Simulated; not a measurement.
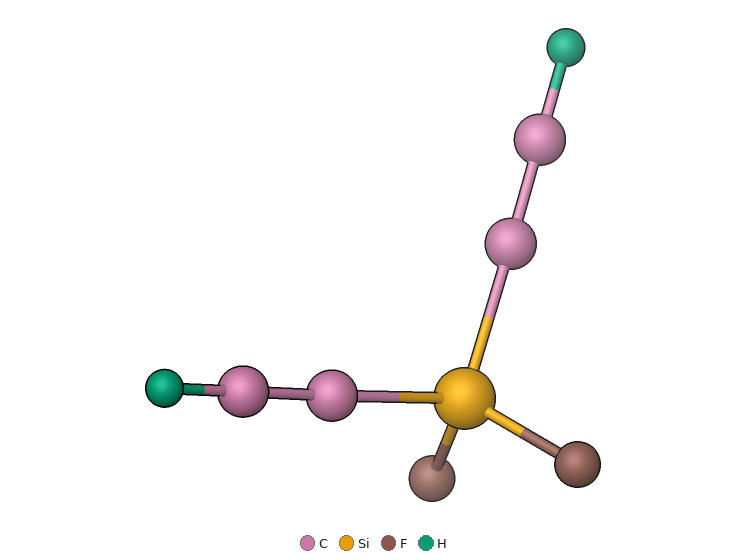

The picture shows the input geometry.

Input:

```yaml
crystal:
  periodic: [false, false, false]
  atoms:
    - {symbol: C, position_ang: [0.701351, -2.470246, 0.470684]}
    - {symbol: C, position_ang: [0.551982, -1.400132, -0.061875]}
    - {symbol: Si, position_ang: [0.310968, 0.212613, -0.829460]}
    - {symbol: F, position_ang: [-0.471864, 0.033814, -2.188124]}
    - {symbol: F, position_ang: [1.715843, 0.840941, -1.179170]}
    - {symbol: C, position_ang: [-0.599074, 1.341837, 0.240539]}
    - {symbol: C, position_ang: [-1.208391, 2.079182, 0.972749]}
    - {symbol: H, position_ang: [0.835412, -3.418920, 0.939178]}
    - {symbol: H, position_ang: [-1.747725, 2.734713, 1.618378]}
basis:
  gaussian: {orbitals: "6-31G*"}
magnetization: {spin_polarized: true, initial_magnetization: 0}
hamiltonian: {xc: {name: r2SCAN}}
md: {timestep: 2 fs, n_steps: 50, ensemble: nvt_langevin, temperature: 1500, initial_velocities: maxwell_boltzmann, friction: 0.01, seed: 609}
```

Command:

```sh
dft run in.yaml --threads 4 --pin off --events-out ev --progress --plain --max-ram 10444MiB
```

Result (its end):

```
mean field -17484.39497851 eV, -642.5396641116 hartree, gradient 1.4e-5 eV, S^2 0.000000; 1 other end points of the search recorded, 0 dependent functions left out
the calculation of the forces begins
reference -17484.39498963 eV, -642.5396645204 hartree; 29, 29 occupied and 84, 84 virtual orbitals, 1186 factors
md step    50: t =   100.00 fs  T =  1505.1 K  F+E_penalty+E_count = -17484.39497851 eV  E_kin = 1.750968 eV  (42 SCF iters)
Total energy: -17484.39498963 eV, -642.5396645204 hartree
Atom 0 at     2.243127    -2.323674     0.013527 Å, force     0.313407    -0.234156     0.219756 eV/Å
Atom 1 at     1.422667    -1.455240    -0.060853 Å, force    -3.320557     1.503031    -0.893787 eV/Å
Atom 2 at     0.274552    -0.203292    -0.824759 Å, force    -2.808182    -0.928163    -0.342575 eV/Å
Atom 3 at    -0.456099    -0.313762    -2.312248 Å, force     0.389378    -1.002416     1.721799 eV/Å
Atom 4 at     1.436859     0.670341    -1.309336 Å, force     2.260420     2.736481    -0.510995 eV/Å
Atom 5 at    -1.075972     0.619016     0.220145 Å, force     1.895633    -0.106533    -0.445721 eV/Å
Atom 6 at    -1.103975     1.696612     0.817574 Å, force     0.173487    -0.547430     0.202642 eV/Å
Atom 7 at     3.030997    -2.946365     0.221787 Å, force     1.461590    -1.386300     0.290331 eV/Å
Atom 8 at    -1.075019     2.540450     1.485565 Å, force    -0.365176    -0.034514    -0.241449 eV/Å
Dipole moment:     0.171258    -0.018879     0.535344 e Å
```

Self-consistency was reached.

Time and hardware: the run behind this (9 atoms in its input) took 3 min of wall time on 4 threads of Arm Neoverse V2. The host was shared with other jobs. The program was a development build.
